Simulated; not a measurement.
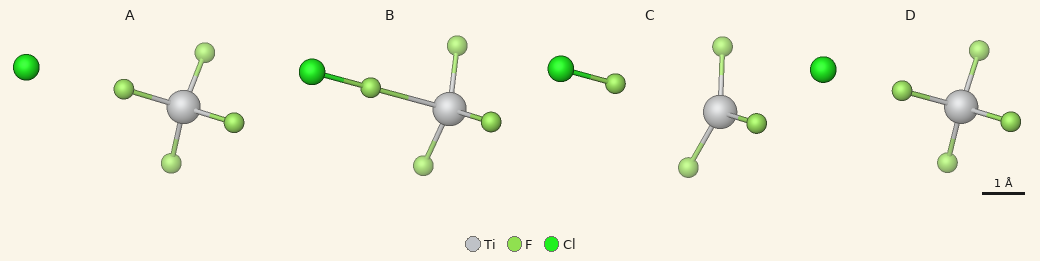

4 geometries from one relaxation of TiClF$_{4}$ (multiplicity 2), in shuffled order. The picture is a ball-and-stick view, seen at a tilt.

The run was meant to prepare an end point of a later path (reaction) calculation, from a guessed geometry; whether the relaxed structure still is that end point isn't judged here.

Computed with UKS BHLYP/def2-SVP. (collinear spin; force threshold 0.03 eV/Å; at most 50 steps)

**Put them in the order of the run, from the start to the converged end.**

C, B, D, A. They are steps 0, 5, 9, 13, at +289.4 kJ/mol, +272.0 kJ/mol, +20.4 kJ/mol relative to the last. The energy falls by 289.4 kJ/mol in 13 geometry steps. Largest force component: 2.5 eV/Å at the start, 0.0055 eV/Å at the end. An F atom moves most after the best rigid fit: 0.83 Å. Largest moves by element: F 0.83 Å, Ti 0.48 Å, Cl 0.42 Å. Among the contacts that change: F–Ti 3.025 → 1.724 Å, Cl–F 1.576 → 2.821 Å, F–Ti 1.761 → 1.717 Å. New bonds form, among them: F–Ti (3.03 → 1.72 Å). Bonds break, among them: Cl–F (1.58 → 2.82 Å). Among the angles between lasting bonds that change: F–Ti–F 119.9° → 109.5°. Cost: 60 s on 4 threads of Arm Neoverse V2, with other jobs on the host, peak memory 0.43 GiB.

Limits of the set-up: the start holds two separate molecules, 3.0 Å apart at their closest, whose relative position is a soft coordinate and is computed without a dispersion correction.
